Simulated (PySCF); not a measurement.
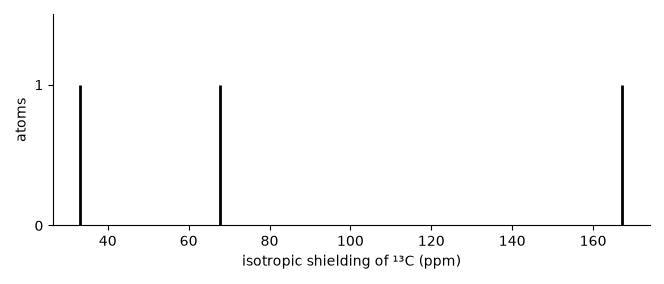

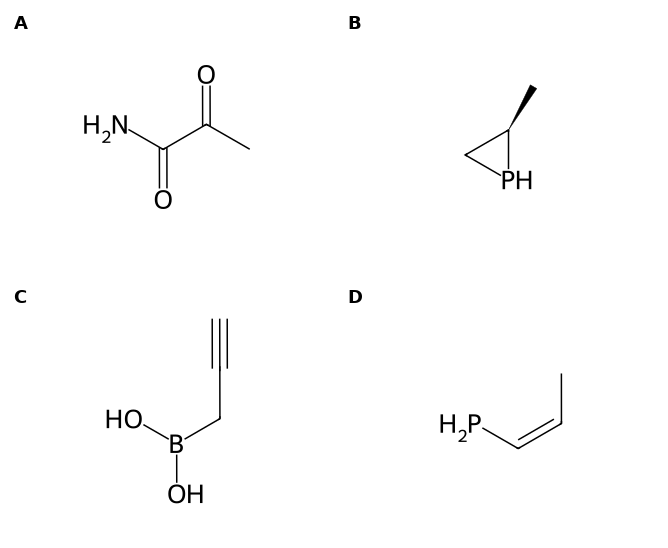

The sticks are computed shieldings of one of the molecules, for one fixed geometry (GFN2-xTB) with near-equal lines merged to their mean. Low shielding means a high chemical shift. Method: GIAO PBE0/pcSseg-1 NMR shielding, non-relativistic, gas phase (PySCF 2.14.0).

> Match the spectrum to a structure.

D, `C/C=C\P`. Its 3 C atoms give lines at 33.2, 67.8, 167.3 ppm.

The geometry is semi-empirical. Around P such bond lengths and angles can be off by a tenth of an ångström or more and by several degrees, and values that hang on the shape move with them.

Cost: 4 timed runs behind this (PBE0/pcSseg-1 NMR shielding; inputs of 11 atoms) took 6.8 to 7.8 s of wall time each, on one thread of Arm Neoverse V1 or Arm Neoverse V2. The hosts were shared, so the times are rough.
